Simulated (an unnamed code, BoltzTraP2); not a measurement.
**CdF2 (invented, CdI2 type): deformation potentials from strained cells**

Aim: how do the band edges of CdF2 (invented, CdI2 type) move and split under small strains? The cell was relaxed beforehand at this level; its volume lies 7.3 % under that of the starting entry.

Method: DFT PBE+D3(BJ)-ATM, scalar-relativistic, plane waves, PAW, in the unnamed code.

## Step 1: Set-up

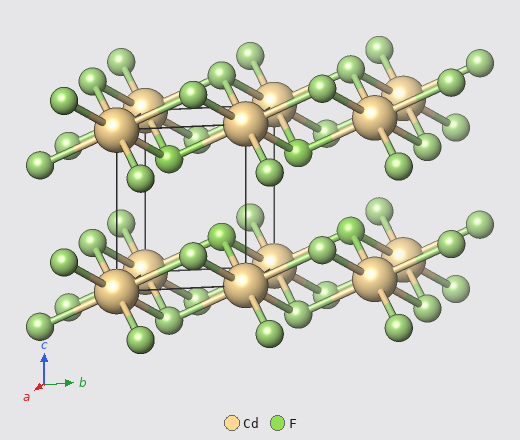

The starting structure, seen slightly off an axis (cadmium orange, fluorine green). 1×2×1 cells are drawn. Some periodic images of atoms are drawn too.

## Step 2: Tighter thresholds

The runs that follow take small differences, which need a base closer to rest than an ordinary relaxation gives.

File input.yaml:

```yaml
crystal:
  lattice:
    - [3.540253274, 0.0, 0.0]
    - [-1.770126637, 3.0659492711, 0.0]
    - [0.0, 0.0, 4.2611932626]
  atoms:
    - { symbol: Cd, position: [0.0, 0.0, 0.0] }
    - { symbol: F, position: [0.3333333333, 0.6666666667, 0.2331883518] }
    - { symbol: F, position: [0.6666666667, 0.3333333333, 0.7668116482] }
kpoints:
  mp_grid: { grid: [9, 9, 6] }
hamiltonian:
  xc: pbe
  dispersion: d3bjatm
scf:
  occupations: { method: fixed }
output:
  forces: true
  stress: true
  eigenvalues: true
relax:
  adjacent_minimum: "off"
  f_tol: 0.001
  max_steps: 60
  cell: { stress_tol: 0.01 }
```

Command:

```console
$ dft run input.yaml --threads 2 --pin off --max-ram 5120MiB --backend cpu --events-out ev --progress --plain --runs-dir out
```

Numbers of over 12 decimals in the logs are rounded to 6 here.

The program printed:

```text
Engine: dft, aarch64-unknown-linux-gnu
Pseudopotentials: kind: paw
Pseudopotential: Cd, paw, valence charge 20, recommended cutoff 420 eV (normal), Cd.paw
Pseudopotential: F, paw, valence charge 7, recommended cutoff 420 eV (normal), F.paw
Functional definition: PBE
  parameter kappa = 0.804
  parameter beta = 0.066725
  exchange = pbe_x(kappa = kappa, mu = beta*pi^2/3)
[...]
F+E_penalty+E_count = -9872.32869356 eV   max|allowed force component| = 3.488e-4 eV/Å   (the final SCF, on the basis selected at the relaxed cell)
  cell:  # Å, volume = 46.1757 Å³
    - [3.540888, 0, -7.188682114715076e-19]
    - [-1.770444, 3.066499, 3.5943410573575095e-19]
    - [-8.652591050261707e-19, 0, 4.252636]
  atoms:
    - { symbol: Cd, position: [0, 0, 0] }
    - { symbol: F, position: [0.333333, 0.666667, 0.233430] }
    - { symbol: F, position: [0.666667, 0.333333, 0.766570] }
[key lines of the parts left out:]
SCF converged after 6 iterations
Free energy (F): -9872.328694 eV
Fermi energy:    4.097876 eV
P = ⅓ Tr σ = 0.0002 GPa (0.002 kbar)
```

It took 9.8 s on 2 threads of Arm Neoverse V2, shared host; peak memory 0.34 GiB.

Relaxation path:

```tsv
step	energy less that of the first step (eV)	largest force component (eV/Å)	pressure (GPa)	volume (Å³)
1	0.0000	0.0020	-0.02	46.25
2	-0.0001	0.0001	-0.01	46.22
3	-0.0003	0.0005	0.00	46.17
4*	0.0000	0.0005	-0.01	46.17
5	0.0000	0.0004	0.00	46.18
6*	0.0000	0.0003	0.00	46.18
```

Relaxation steps marked * repeat the geometry before them on a plane-wave basis chosen anew for their cell, so energy and pressure can jump there.

The run keeps the 12 symmetry operations that it works with, so distortions that break them were not tested.

```tsv
conventional cell, symmetrised	before	after	change
a (Å)	3.540	3.541	+0.0 %
b (Å)	3.540	3.541	+0.0 %
c (Å)	4.261	4.253	-0.2 %
volume (Å³/atom)	15.42	15.39	-0.2 %
```

Final coordinates:

```xyz
3
Lattice="3.5409 0.0000 0.0000 -1.7704 3.0665 0.0000 0.0000 0.0000 4.2526" Properties=species:S:1:pos:R:3 pbc="T T T"
Cd    0.0000    0.0000    0.0000
F     0.0000    2.0443    0.9927
F     1.7704    1.0222    3.2599
```

Numbers from this step:

```yaml
free_energy: -9872.3287 eV
pressure: 2.12e-4 GPa
energy_per_atom: -3290.7762 eV
volume_per_atom: 15.39 Å³
vbm_k: 0, 0.4444, 0
cbm_k: 0, 0, 0
gap_on_the_ground_state_mesh: 3.134 eV
direct_gap_on_the_ground_state_mesh: 3.279 eV
```

The cell shrank by 0.2 % in volume.

## Step 3: Effective masses

Central differences along 13 directions give the curvature at each extremum. Two step lengths are used, which the caption names.

File input.yaml:

```yaml
crystal:
  lattice:
    - [3.5408880583, 0.0, 0.0]
    - [-1.7704440291, 3.0664990104, 0.0]
    - [0.0, 0.0, 4.2526356492]
  atoms:
    - { symbol: Cd, position: [0.0, 0.0, 0.0] }
    - { symbol: F, position: [0.3333333333, 0.6666666667, 0.2334302522] }
    - { symbol: F, position: [0.6666666667, 0.3333333333, 0.7665697478] }
kpoints:
  mp_grid: { grid: [9, 9, 6] }
hamiltonian:
  xc: pbe
  dispersion: d3bjatm
scf:
  occupations: { method: gaussian, width: 0.01 }
  n_extra_bands: 9
output:
  eigenvalues: true
  eigenstates:
    kpoints:
      - [0.0, 0.0, 0.0]
      - [0.004508399, -0.002254199, 0.0]
      - [0.0, 0.003904388, 0.0]
      - [0.0, 0.0, 0.005414624]
      - [0.003187919, 0.001166859, 0.0]
      - [0.003187919, -0.004354779, 0.0]
      - [0.003187919, -0.00159396, 0.003828717]
      - [0.003187919, -0.00159396, -0.003828717]
      [... 151 more points cut here ...]
checkpoint:
  read: start.run
  write: ck
  compress: false
  write_wavefunctions: false
  write_every: 100000
```

The program printed:

```text
Warning: checkpoint.read: basis.xc_grid differs: saved 2, current 1 (points along each axis for each point of the dense box; where the key is left out runs that use forces, runs that use the stress, dielectric runs by a finite field, finite-displacement phonons, runs of phonons.displacement_patterns under a GGA or a meta-GGA, phonons by method: dfpt, dielectric runs by the response, runs on support functions, runs on [...]
[...]
--- Band table (eV; the first three rows and the last of 62) ---
  k-point 0: bands = [... 13 lower, 2.8923, 3.6335, 3.9528, 3.9528, 7.2317, 13.7102, 18.4579, 18.8696, ... 5 higher]
  k-point 1: bands = [... 13 lower, 2.8599, 3.4005, 3.9886, 3.9886, 7.6163, 13.0980, 18.9362, 18.9362, ... 5 higher]
  k-point 2: bands = [... 13 lower, 2.7995, 2.9655, 4.0550, 4.0550, 8.4820, 11.8980, 19.0873, 19.0873, ... 5 higher]
  k-point 61: bands = [... 13 lower, 2.0534, 2.2868, 3.9832, 3.9832, 12.1498, 13.8482, 15.8660, 15.8660, ... 5 higher]
[key lines of the parts left out:]
SCF converged after 2 iterations
Free energy (F): -9872.328786 eV
Fermi energy:    5.664816 eV
```

It took 4.3 s on 2 threads; peak memory 0.33 GiB.

This step gave:

| Property | Result |
| --- | --- |
| free energy | -9872.3288 eV |
| energy per atom | -3290.7763 eV |
| gap | 3.127 eV |
| least direct gap at the extrema | 3.279 eV |

Principal masses from central differences at 0.008 and 0.03 1/Å; none where several bands meet, where no mass tensor could be fitted or where the gap at the point is too small for a parabola. Band extrema:

```tsv
band	point	k1	k2	k3	valleys in the zone	degeneracy	E - E_VBM (eV)	direct gap there (eV)	m1 (m_e)	m2 (m_e)	m3 (m_e)	DOS mass of one valley (m_e)	conductivity mass (m_e)	non-parabolicity (1/eV)
conduction	Γ	0	0	0	1	1	3.127	3.279	0.44	0.44	0.549	0.474	0.472	-
valence	M	0	-0.5	0	3	1	0	7.132	0.878	3.42	9.46	3.05	1.95	-
valence	A	0	0	-0.5	1	2	-0.0191	5.018	-	-	-	-	-	-
```

The refined gap is 3.127 eV, 7 meV under the value on the ground-state mesh, which misses an extremum.

## Step 4: Strained cell: uniform, +0.5 %

Uniform scaling of the cell gives the volume potentials and the stiffness against it.

The cell differs from the one that the last finished run ended in (a 3.541 → 3.559 Å, b 3.541 → 3.559 Å, c 4.253 → 4.274 Å).

File input.yaml:

```yaml
crystal:
  lattice:
    - [3.5585924986, 0.0, 0.0]
    - [-1.7792962493, 3.0818315055, 0.0]
    - [0.0, 0.0, 4.2738988274]
  atoms:
    - { symbol: Cd, position: [0.0, 0.0, 0.0] }
    - { symbol: F, position: [0.3333333333, 0.6666666667, 0.2334302522] }
    - { symbol: F, position: [0.6666666667, 0.3333333333, 0.7665697478] }
kpoints:
  mp_grid: { grid: [6, 6, 4] }
hamiltonian:
  xc: pbe
  dispersion: d3bjatm
scf:
  occupations: { method: gaussian, width: 0.01 }
  n_extra_bands: 6
output:
  forces: true
  stress: true
  eigenvalues: true
  eigenstates:
    kpoints: [[0.0, 0.0, 0.0], [0.5, 0.5, 0.0], [0.0, 0.5, 0.0], [0.5, 0.0, 0.0]]
  write_potential: true
  volumetric_format: npy
relax:
  adjacent_minimum: "off"
  f_tol: 0.002
  max_steps: 30
```

The program printed:

```text
[...]
k-point 23: bands = [... 13 lower, 1.8951, 2.1564, 3.7917, 3.7917, 11.8955, 13.5790, 15.6819, 15.6819, ... 2 higher]
--- Relaxed structure (3 steps of the walk, 3 accepted, 0 SCFs on fresh bases) ---
  F+E_penalty+E_count = -9872.32754177 eV   max|allowed force component| = 9.236e-5 eV/Å
  atoms:
    - { symbol: Cd, position: [0, 0, 0.0] }
    - { symbol: F, position: [0.333333, 0.666667, 0.230044] }
    - { symbol: F, position: [0.666667, 0.333333, 0.769956] }
[key lines of the parts left out:]
SCF converged after 5 iterations
Free energy (F): -9872.327542 eV
Fermi energy:    5.475996 eV
P = ⅓ Tr σ = -0.6022 GPa (-6.022 kbar)
```

The job ended after 2.8 s (2 threads; peak memory 0.3 GiB).

Relaxation path:

```tsv
step	energy less that of the first step (eV)	largest force component (eV/Å)
1	0.0000	0.0885
2	-0.0013	0.0113
3	-0.0013	0.0001
```

The run keeps the 12 symmetry operations that it works with, so distortions that break them were not tested.

The atoms that moved most (Å):

```tsv
atom	dx	dy	dz	length
F3	0.000	0.000	0.014	0.014
F2	0.000	0.000	-0.014	0.014
```

Final coordinates:

```xyz
3
Lattice="3.5586 0.0000 0.0000 -1.7793 3.0818 0.0000 0.0000 0.0000 4.2739" Properties=species:S:1:pos:R:3 pbc="T T T"
Cd    0.0000    0.0000    0.0000
F     0.0000    2.0546    0.9832
F     1.7793    1.0273    3.2907
```

A gap read on the k-mesh alone can miss the band edges.

From the run's Fermi level; bands 1 to 17 are filled. Levels at the listed points:

```tsv
k1	k2	k3	band 15 (eV)	band 16 (eV)	band 17 (eV)	band 18 (eV)	band 19 (eV)	band 20 (eV)
0	0	0	-2.02	-1.709	-1.709	1.561	8.015	12.65
0.5	0.5	0	-2.895	-1.93	-1.561	5.511	7.503	11.49
0	0.5	0	-2.895	-1.93	-1.561	5.511	7.503	11.49
0.5	0	0	-2.895	-1.93	-1.561	5.511	7.503	11.49
```

The pressure is -0.60 GPa.

## Step 5: Strained cell: uniform, -0.5 %

The same strain reversed: the difference of the two runs gives the linear term.

The cell differs from the one that the last finished run ended in (a 3.559 → 3.523 Å, b 3.559 → 3.523 Å, c 4.274 → 4.231 Å).

Edit input.yaml of step 4 so:

```diff
@@ -2,5 +2,5 @@
   lattice:
-    - [3.5585924986, 0.0, 0.0]
-    - [-1.7792962493, 3.0818315055, 0.0]
-    - [0.0, 0.0, 4.2738988274]
+    - [3.523183618, 0.0, 0.0]
+    - [-1.761591809, 3.0511665154, 0.0]
+    - [0.0, 0.0, 4.2313724709]
   atoms:
```

The program printed:

```text
[...]
Crystal: 3 atoms, lattice volume = 45.486 Å³
Basis set: ecut = 420 eV, 885 PW (Γ), exchange–correlation on 48×48×60 points (8 copies of the dense FFT grid, shifted against one another)
Bands: 23, of which v1, the nominal top of the filled ones, is band 17 counted from 1 (16 counted from 0)
Symmetry: 12 space group operations
[...]
k-point 23: bands = [... 13 lower, 2.2153, 2.4202, 4.1802, 4.1802, 12.4091, 14.1219, 16.0539, 16.0539, ... 2 higher]
--- Relaxed structure (3 steps of the walk, 3 accepted, 0 SCFs on fresh bases) ---
  F+E_penalty+E_count = -9872.32726304 eV   max|allowed force component| = 4.094e-5 eV/Å
  atoms:
    - { symbol: Cd, position: [0, 0, 1.3665569803547582e-19] }
    - { symbol: F, position: [0.333333, 0.666667, 0.236775] }
    - { symbol: F, position: [0.666667, 0.333333, 0.763225] }
[key lines of the parts left out:]
SCF converged after 5 iterations
Free energy (F): -9872.327263 eV
Fermi energy:    5.865530 eV
P = ⅓ Tr σ = 0.6548 GPa (6.548 kbar)
```

The job ended after 2.7 s (2 threads; peak memory 0.3 GiB).

The steps of the relaxation:

```tsv
step	energy less that of the first step (eV)	largest force component (eV/Å)
1	0.0000	0.0924
2	-0.0013	0.0073
3	-0.0013	0.0000
```

The run keeps the 12 symmetry operations that it works with, so distortions that break them were not tested.

The atoms that moved most (Å):

```tsv
atom	dx	dy	dz	length
F2	0.000	0.000	0.014	0.014
F3	0.000	0.000	-0.014	0.014
```

The relaxed structure:

```xyz
3
Lattice="3.5232 0.0000 0.0000 -1.7616 3.0512 0.0000 0.0000 0.0000 4.2314" Properties=species:S:1:pos:R:3 pbc="T T T"
Cd    0.0000    0.0000    0.0000
F     0.0000    2.0341    1.0019
F     1.7616    1.0171    3.2295
```

From the run's Fermi level; bands 1 to 17 are filled. Levels at the listed points:

```tsv
k1	k2	k3	band 15 (eV)	band 16 (eV)	band 17 (eV)	band 18 (eV)	band 19 (eV)	band 20 (eV)
0	0	0	-2.05	-1.722	-1.722	1.565	8.068	12.93
0.5	0.5	0	-3.024	-1.956	-1.565	5.627	7.509	11.74
0	0.5	0	-3.024	-1.956	-1.565	5.627	7.509	11.74
0.5	0	0	-3.024	-1.956	-1.565	5.627	7.509	11.74
```

The pressure is 0.65 GPa.

First to last step the energy falls by 0.001 eV; the largest move, 0.014 Å, is that of F2 and 1 other atom alike.

## Step 6: Strained cell: along x, +0.5 %

A stretch along x gives the potentials and stresses for that axis.

The cell differs from the one that the last finished run ended in (a 3.523 → 3.559 Å, b 3.523 → 3.545 Å, c 4.231 → 4.253 Å).

Edit input.yaml of step 5 so:

```diff
@@ -2,5 +2,5 @@
   lattice:
-    - [3.523183618, 0.0, 0.0]
-    - [-1.761591809, 3.0511665154, 0.0]
-    - [0.0, 0.0, 4.2313724709]
+    - [3.5585924986, 0.0, 0.0]
+    - [-1.7792962493, 3.0664990104, 0.0]
+    - [0.0, 0.0, 4.2526356492]
   atoms:
```

The program printed:

```text
[...]
Crystal: 3 atoms, lattice volume = 46.407 Å³
Basis set: ecut = 420 eV, 909 PW (Γ), exchange–correlation on 48×48×60 points (8 copies of the dense FFT grid, shifted against one another)
Bands: 23, of which v1, the nominal top of the filled ones, is band 17 counted from 1 (16 counted from 0)
Symmetry: 4 space group operations
[...]
k-point 46: bands = [... 13 lower, 2.2575, 2.8404, 3.6050, 3.9224, 11.1632, 14.1457, 14.9266, 17.0568, ... 2 higher]
--- Relaxed structure (3 steps of the walk, 3 accepted, 0 SCFs on fresh bases) ---
  F+E_penalty+E_count = -9872.32833203 eV   max|allowed force component| = 1.007e-3 eV/Å
  atoms:
    - { symbol: Cd, position: [0, 0.0, 0.0] }
    - { symbol: F, position: [0.333413, 0.666826, 0.232222] }
    - { symbol: F, position: [0.666587, 0.333174, 0.767778] }
[key lines of the parts left out:]
SCF converged after 4 iterations
Free energy (F): -9872.328332 eV
Fermi energy:    5.604256 eV
P = ⅓ Tr σ = -0.2735 GPa (-2.735 kbar)
```

Elapsed: 4.3 s, on 2 threads; peak memory 0.33 GiB.

The steps of the relaxation:

```tsv
step	energy less that of the first step (eV)	largest force component (eV/Å)
1	0.0000	0.0319
2	-0.0002	0.0036
3	-0.0002	0.0010
```

The run keeps the 4 symmetry operations that it works with, so distortions that break them were not tested.

The relaxed structure:

```xyz
3
Lattice="3.5586 0.0000 0.0000 -1.7793 3.0665 0.0000 0.0000 0.0000 4.2526" Properties=species:S:1:pos:R:3 pbc="T T T"
Cd    0.0000    0.0000    0.0000
F     0.0000    2.0448    0.9876
F     1.7793    1.0217    3.2651
```

From the run's Fermi level; bands 1 to 17 are filled. Levels at the listed points:

```tsv
k1	k2	k3	band 15 (eV)	band 16 (eV)	band 17 (eV)	band 18 (eV)	band 19 (eV)	band 20 (eV)
0	0	0	-2.025	-1.719	-1.71	1.558	8.043	12.77
0.5	0.5	0	-2.934	-1.937	-1.558	5.532	7.507	11.57
0	0.5	0	-2.923	-1.937	-1.568	5.549	7.506	11.59
0.5	0	0	-2.934	-1.937	-1.558	5.532	7.507	11.57
```

From the first step to the last the energy fell by 0.000 eV, and the largest move was 0.005 Å (F3 and 1 other atom alike).

## Step 7: Strained cell: along x, -0.5 %

The same strain reversed: the difference of the two runs gives the linear term.

The cell differs from the one that the last finished run ended in (a 3.559 → 3.523 Å, b 3.545 → 3.536 Å, γ 120.1 → 119.9°).

Edit input.yaml of step 6 so:

```diff
@@ -2,4 +2,4 @@
   lattice:
-    - [3.5585924986, 0.0, 0.0]
-    - [-1.7792962493, 3.0664990104, 0.0]
+    - [3.523183618, 0.0, 0.0]
+    - [-1.761591809, 3.0664990104, 0.0]
     - [0.0, 0.0, 4.2526356492]
```

The program printed:

```text
[...]
Crystal: 3 atoms, lattice volume = 45.945 Å³
Basis set: ecut = 420 eV, 909 PW (Γ), exchange–correlation on 48×48×60 points (8 copies of the dense FFT grid, shifted against one another)
Bands: 23, of which v1, the nominal top of the filled ones, is band 17 counted from 1 (16 counted from 0)
Symmetry: 4 space group operations
[...]
k-point 46: bands = [... 13 lower, 2.3693, 2.9335, 3.7300, 4.0345, 11.3607, 14.2765, 15.1259, 17.2040, ... 2 higher]
--- Relaxed structure (3 steps of the walk, 3 accepted, 0 SCFs on fresh bases) ---
  F+E_penalty+E_count = -9872.32836668 eV   max|allowed force component| = 1.378e-3 eV/Å
  atoms:
    - { symbol: Cd, position: [0, 0, 0.0] }
    - { symbol: F, position: [0.333237, 0.666475, 0.234618] }
    - { symbol: F, position: [0.666763, 0.333525, 0.765382] }
[key lines of the parts left out:]
SCF converged after 4 iterations
Free energy (F): -9872.328367 eV
Fermi energy:    5.738286 eV
P = ⅓ Tr σ = 0.2888 GPa (2.888 kbar)
```

Wall time 4.3 s (2 threads); peak memory 0.33 GiB.

Step by step:

```tsv
step	energy less that of the first step (eV)	largest force component (eV/Å)
1	0.0000	0.0323
2	-0.0002	0.0030
3	-0.0002	0.0014
```

Forces are held to the 4 operations that the run works with; a distortion that breaks them can't arise in this run.

The relaxed structure:

```xyz
3
Lattice="3.5232 0.0000 0.0000 -1.7616 3.0665 0.0000 0.0000 0.0000 4.2526" Properties=species:S:1:pos:R:3 pbc="T T T"
Cd    0.0000    0.0000    0.0000
F     0.0000    2.0437    0.9977
F     1.7616    1.0228    3.2549
```

From the run's Fermi level; bands 1 to 17 are filled. Levels at the listed points:

```tsv
k1	k2	k3	band 15 (eV)	band 16 (eV)	band 17 (eV)	band 18 (eV)	band 19 (eV)	band 20 (eV)
0	0	0	-2.05	-1.726	-1.717	1.564	8.035	12.81
0.5	0.5	0	-2.988	-1.953	-1.573	5.601	7.501	11.66
0	0.5	0	-2.999	-1.953	-1.564	5.584	7.503	11.63
0.5	0	0	-2.988	-1.953	-1.573	5.601	7.501	11.66
```

(Part 1 of 2 ends here.)

[Launcher and loader lines and one remark on files are left out of these logs.]

[Logs are printed without paths, hosts, clocks, repeated set-up lines and the standing remarks that a program may print on its own settings, such as how far it seeks lower states.]

[Hosts, paths, dates, database ids (printed as entryN), source tags and the programs' standing remarks are cut or masked in the printed files.]
